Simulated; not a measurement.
# 1T-PbCl₂ monolayer: electron bands in an electric field

1T-PbCl₂ monolayer; a = 4.328 Å in the plane. Calculated with the PBE functional (a plane-wave cutoff of 420 eV and 18 × 18 × 1 k-points). The field stands at right angles to the layer. Each panel has its zero at its own valence-band top.

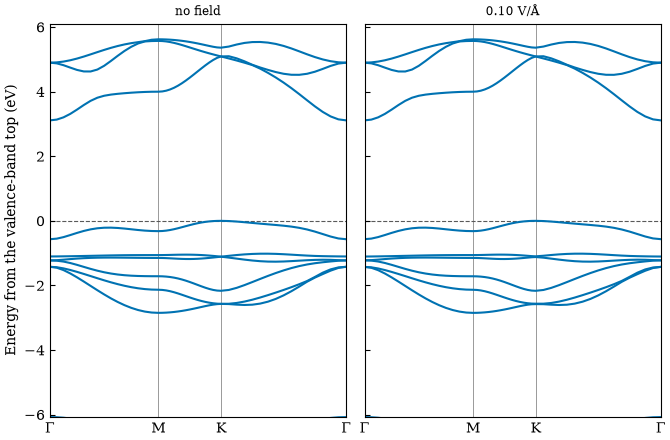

| field | gap on the path (eV) | smallest vertical gap (eV) | valence top | conduction bottom |
| --- | --- | --- | --- | --- |
| no field | 3.11 | 3.68 | K | Γ |
| 0.10 V/Å | 3.11 | 3.68 | K | Γ |

The gap on this path changes by less than 0.01 eV. PBE as a rule gives too small a gap, so the measured one is probably larger. Spin–orbit coupling is left out.

What the underlying runs cost (PBE-D3(BJ), PbCl2, 3 atoms, k-mesh 18×18×1, cutoff 420 eV), all on 2 threads of Arm Neoverse V1, shared host:

| run | wall time |
| --- | --- |
| SCF, bands and DOS | 21 s |
| SCF and bands | 22 s |
